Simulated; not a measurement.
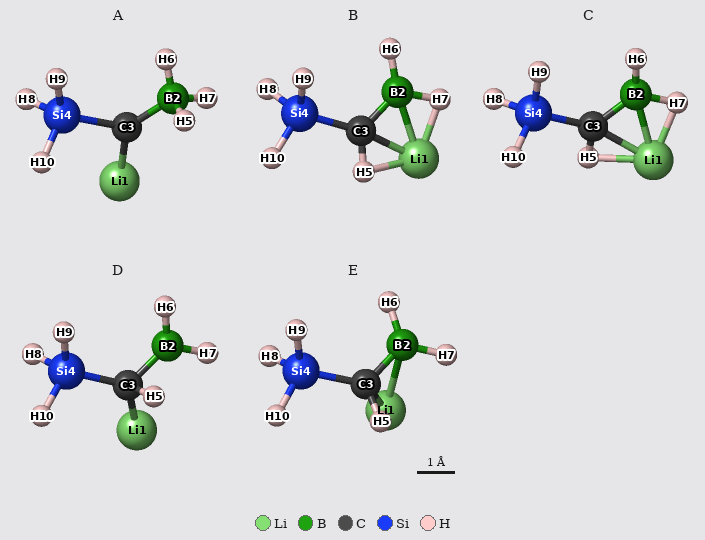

5 geometries from one relaxation of CH₆BLiSi, in shuffled order. The picture is a ball-and-stick view, seen from a free direction.



Computed with RKS PBE-D4/def2-SVP. Settings: force threshold 0.03 eV/Å; at most 250 steps.

**Put them in the order of the run, from the start to the converged end.**

A, D, E, B, C. They are steps 0, 6, 12, 22, 36, at +3.609 eV, +1.242 eV, +0.262 eV, +0.035 eV relative to the last. Over 35 accepted moves (36 points after the start) the energy falls by 3.609 eV. The largest force component goes from 2.9 to 0.016 eV/Å. The line search rejected the trial step at point 26 of the run, counted from 0. H5 moves most after the best rigid fit: 2.84 Å. By element the largest moves are H 2.84 Å, Li 2.06 Å, B 0.24 Å, C 0.21 Å, Si 0.13 Å. Some distances before and after: Li1–H5 3.696 → 1.781 Å, Li1–H7 3.490 → 1.724 Å, Li1–B2 3.277 → 2.038 Å, B2–H5 1.150 → 2.354 Å. New bonds form: Li1–B2 (3.28 → 2.04 Å), Li1–H5 (3.70 → 1.78 Å), Li1–H7 (3.49 → 1.72 Å). Bonds break: B2–H5 (1.15 → 2.35 Å). Among the angles between lasting bonds that change: Li1–C3–B2 131.0° → 70.3°, Li1–C3–Si4 110.0° → 162.9°, C3–Si4–H9 122.0° → 110.6°. The run took 60 s on 2 threads of Arm Neoverse V2, with other jobs on the host.
